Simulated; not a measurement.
# From the built cell to a ladder of functionals: random zinc-blende (Al, Ga, In)P solid solution

Aim: a relaxed structure, and a measure of how much its gap and residual forces hang on the functional.

Calculated with an electronic-structure code; Kohn-Sham DFT, PBEsol, PAW set soft_1, plane waves; other functionals as single points.

### 1. Starting point

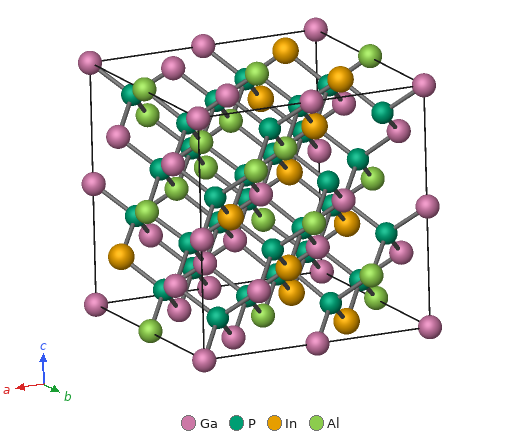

The starting structure, seen from a free direction (gallium pink, phosphorus teal, indium orange, aluminium green). Bonds to atoms that aren't drawn are left out. Some periodic images of atoms are drawn too.

The cell holds 64 atoms: 14 Ga, 32 P, 8 In and 10 Al. Its edges and angles: a = 11.130 Å, b = 11.130 Å, c = 11.130 Å, α = 90.0°, β = 90.0°, γ = 90.0°. Zinc-blende lattice (a = 5.565 A, set from the end members), 2 x 2 x 2 cells, metal sites filled at random with 10 Al, 14 Ga, 8 In; not relaxed, displaced by a Gaussian of 0.02 A.

### 2. Script and output

The script builds the cell with ASE, from fixed seeds where it draws at random, so the run can be repeated from this text alone. Only Γ is sampled; the cell is 11.1 Å or more across in its periodic directions. Occupations are fixed because a gap is expected. The PAW files are read from a folder beside the script (unnamed code's set soft_1), and the density starts from superposed atoms. These files were made with PBE and serve the other functionals as an approximation. No cutoff is typed, so the potentials' recommended one is used (420 eV). Relaxations have a force tolerance of 0.05 eV/Å and at most 150 steps, at fixed cell. Other functionals then run as single points, where residual forces and pressure hint at how far their own minimum lies, scaled by the stiffness.

File workflow.py:

```python
import time
import warnings
import numpy as np
from ase.build import bulk
from ase.neighborlist import neighbor_list
import dft as az

warnings.simplefilter("ignore", az.DeckWarning)
u = bulk('AlP', 'zincblende', a=5.565, cubic=True)
atoms = u.repeat([2, 2, 2])
rng = np.random.default_rng(50453)
sites = rng.permutation([a.index for a in atoms if a.symbol == 'Al'])
new = ['Ga'] * 14 + ['In'] * 8
for k, e in zip(sites, new): atoms[k].symbol = e
atoms.rattle(0.02, seed=50453)
atoms.wrap()
bond_cut = {('P', 'Ga'): 2.88, ('P', 'Al'): 2.88, ('P', 'In'): 2.91}  # longest bond (A)
print(f"{len(atoms)} atoms ({atoms.get_chemical_formula()}), volume {atoms.get_volume():.1f} A^3")

def setup(atoms):
    return (
        az.Crystal.from_ase(atoms)
        .calculation()
        .functional("pbesol")
        .pseudopotentials("paw", paw={"folder": "./paw"}, xc_functional="pbe")
        .kpoints(1, 1, 1)
        .occupations("fixed")
    )

def relaxed(atoms):
    steps = []
    calc = setup(atoms).relax(force_tolerance=0.05, max_steps=150).forces()
    keep = lambda event: steps.append(event["data"]) if event["event"] == "relax_step" and event["data"].get("accepted", True) else None
    try:
        az.Session.from_yaml(calc.to_yaml()).plan(threads=4).execute(on_event=keep)
    except az.NonConvergedError as error:
        print("relaxation stopped at the step limit:", str(error).split(". ")[0])
    final = atoms.copy()
    final.set_cell(steps[-1].get("cell_ang", atoms.cell))
    final.positions = steps[-1]["positions_ang"]
    print(f"{len(steps)} steps, energy change {steps[-1]['lagrangian_ev'] - steps[0]['lagrangian_ev']:+.3f} eV, largest force component {steps[-1]['allowed_force_max_ev_ang']:.3f} eV/A", flush=True)
    return final

def gap_of(report):
    e = np.concatenate(report["eigenvalues_ev"]); f = np.concatenate(report["occupations"])
    f = f / f.max()  # a half-filled level counts on both sides, so the gap is then zero
    return e[f > 0.3].max(), e[f < 0.7].min()

free = atoms.copy()
free.set_constraint()
before = setup(free).forces().band_table().stress().run(threads=4).report
start = time.time()
final = relaxed(atoms)
final.set_constraint()
print(f"relaxation took {time.time() - start:.0f} s; cell now", final.cell.cellpar().round(3))
after = setup(final).forces().band_table().stress().run(threads=4).report
print("              F (eV/atom)  largest force  gap (eV)  P (GPa)")
for name, r in (("as built", before), ("relaxed", after)):
    homo, lumo = gap_of(r)
    print(f"{name:12s} {r['free_energy_ev'] / len(atoms):12.5f} {np.linalg.norm(r['forces_ev_ang'], axis=1).max():14.3f} {max(lumo - homo, 0):9.3f} {np.trace(r['stress_gpa']) / 3:8.2f}")

def bonds(a):
    i, j, d = neighbor_list("ijd", a, bond_cut)
    pair = np.array(["-".join(sorted(p)) for p in zip(np.array(a.symbols)[i], np.array(a.symbols)[j])])
    return {str(p): (int((pair == p).sum() // 2), round(float(d[pair == p].mean()), 3), round(float(d[pair == p].std()), 3)) for p in sorted(set(pair))}

print("bonds as built (count, mean, spread):", bonds(atoms))
print("bonds relaxed:                       ", bonds(final))
print("other functionals on the relaxed geometry")
print("    functional  rms force (eV/A)  gap (eV)  P (GPa)  time (s)")
for xc, vdw in [("pbe", None), ("revpbe", "d3bj"), ("lda", None), ("pbe0", None)]:
    start = time.time()
    try:
        r = setup(final).functional(xc, dispersion=vdw or 'none').forces().band_table().stress().run(threads=4).report
    except az.DftError as error:
        print(xc, 'failed:', str(error)[:110])
        continue
    homo, lumo = gap_of(r)
    print(f"{xc + ('+' + vdw if vdw else ''):>14s} {np.sqrt(np.mean(np.square(r['forces_ev_ang']))):17.3f} {max(lumo - homo, 0):9.3f} {np.trace(r['stress_gpa']) / 3:8.2f} {time.time() - start:9.1f}", flush=True)
```

The run is started by

```sh
$ python workflow.py
```

Output:

```text
64 atoms (Al10Ga14In8P32), volume 1378.7 A^3
4 steps, energy change -3.041 eV, largest force component 0.007 eV/A
relaxation took 20 s; cell now [11.13 11.13 11.13 90.   90.   90.  ]
              F (eV/atom)  largest force  gap (eV)  P (GPa)
as built      -1961.77151          2.455     1.417     0.93
relaxed       -1961.81903          0.007     1.418    -0.03
bonds as built (count, mean, spread): {'Al-P': (40, 2.412, 0.031), 'Ga-P': (56, 2.408, 0.028), 'In-P': (32, 2.411, 0.027)}
bonds relaxed:                        {'Al-P': (40, 2.378, 0.017), 'Ga-P': (56, 2.374, 0.017), 'In-P': (32, 2.519, 0.01)}
other functionals on the relaxed geometry
    functional  rms force (eV/A)  gap (eV)  P (GPa)  time (s)
           pbe             0.037     1.549     2.54       7.8
   revpbe+d3bj             0.046     1.624    -1.11       8.2
           lda             0.016     1.382    -2.01       8.3
          pbe0             0.027     2.923     0.61     182.3
```

Wall time 4 min (4 threads of Intel Xeon Platinum 8488C (Sapphire Rapids), shared host); peak memory 3.5 GiB; 15 min of CPU time.

### 3. What the run shows

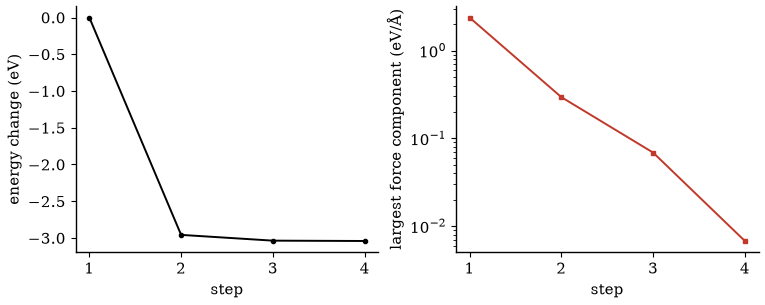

Energy and largest force along the relaxation.

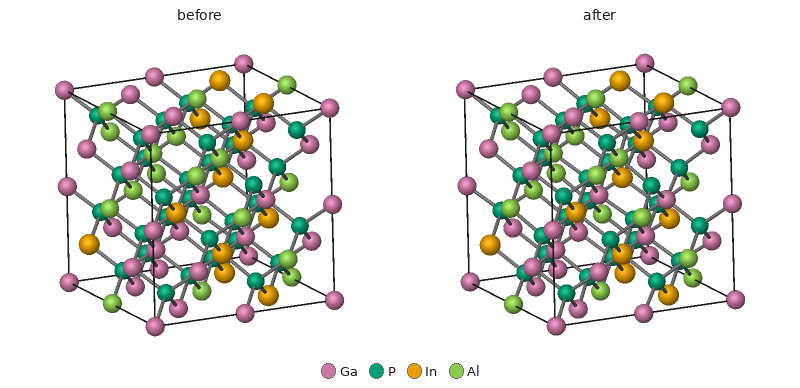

The structure before and after the relaxation, drawn at the same scale. Bonds to atoms that aren't drawn are left out.

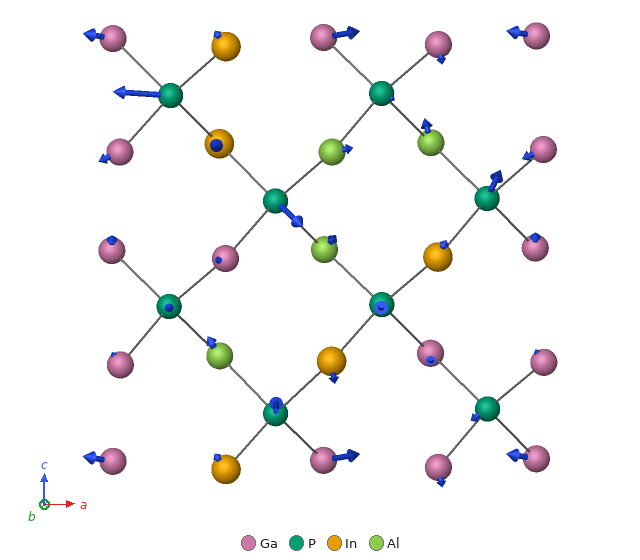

Displacements in the relaxation, exaggerated; the longest in the cell stands for 0.20 Å. Drawn is a slice 5 Å thick, seen along the normal of the ac plane. Bonds to atoms that aren't drawn are left out.

The atoms that moved most (Å):

```csv
atom,dx,dy,dz,length
P28,-0.194,-0.033,0.017,0.197
P14,0.187,0.023,-0.006,0.189
P24,0.014,0.174,0.027,0.176
P10,-0.171,-0.018,0.008,0.172
P40,-0.105,0.032,-0.131,0.171
P12,-0.165,-0.003,0.029,0.168
P32,0.079,-0.128,-0.073,0.167
P6,0.056,-0.085,-0.121,0.158
```

These labels count atoms from 1, where the script counts from 0.

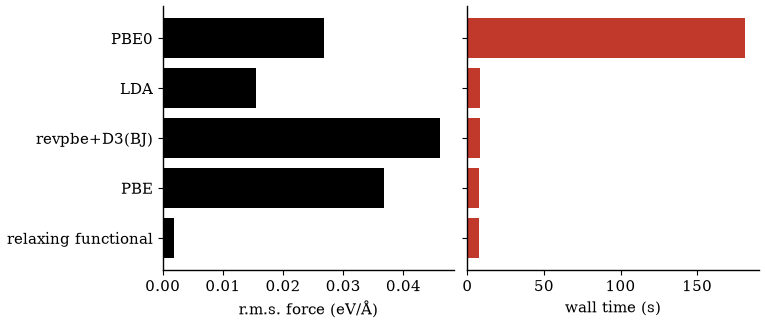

Residual force and time of each functional on the relaxed geometry.

### 4. What came out

| Item | Value |
| --- | --- |
| energy gained by relaxing | 47.5 meV/atom |
| largest force | 2.5 → 0.0071 eV/Å |
| gap on the mesh | 1.42 → 1.42 eV |
| pressure | 0.93 → -0.03 GPa |
| residual force on the relaxed geometry | 0.016 eV/Å (LDA) to 0.046 eV/Å (revpbe+D3(BJ)) |
| gap under the other functionals | 1.38 eV (LDA) to 2.92 eV (PBE0) |
| pressure under the other functionals | -2.0 GPa (LDA) to 2.5 GPa (PBE), against 0.0 GPa for the relaxing one |

**Reading.** Relaxing lowers the energy by 47.5 meV/atom over 4 accepted steps, the start counted, which includes undoing the random displacements of the start. Mean bond lengths within the typed cutoffs (spread in brackets): Al-P 2.412 (0.031) → 2.378 (0.017) Å; Ga-P 2.408 (0.028) → 2.374 (0.017) Å; In-P 2.411 (0.027) → 2.519 (0.010) Å. Relaxing leaves the gap within 0.03 eV of its first value. On that geometry revpbe+D3(BJ) leaves the largest residual forces, 0.046 eV/Å r.m.s. against 0.0019 for the functional that relaxed it. The other functionals move the gap by up to 1.5 eV, against 0.0013 eV for the relaxation. Part of the relaxation's effect on the gap and on the spread of bonds only undoes the random displacements. Unless the band edges fold onto the sampled k-points, the gap at this level is narrower than the printed one, by up to an eV in wide bands, and a small gap may close. Local and semilocal functionals put gaps too low. The files' partial waves and projectors were made with PBE, which enters the differences between functionals. The hybrid runs on one k-point, and its convergence with cell size wasn't tested, so its results are rough. The k-sampling is coarse for a crystal this narrow and wasn't tested: pressures can be off by a GPa or more, gaps can be off by tenths of an eV or more and small forces by their own size; differences on the same mesh are the more reliable part, a hybrid's apart. Notices that the program raised in these runs, those on memory apart (the script silences some of them): stress exchange threshold loose and stress SCF threshold loose.

[Logs are printed without paths, hosts, clocks, repeated set-up lines and the standing remarks that a program may print on its own settings, such as how far it seeks lower states.]

[Hosts, paths, dates, database ids (printed as entryN), source tags and the programs' standing remarks are cut or masked in the printed files.]

[Scripts of this kind were picked in part by their result: those with far moves, changed bonds, near-zero gaps or large misses at database cells are mostly left out.]
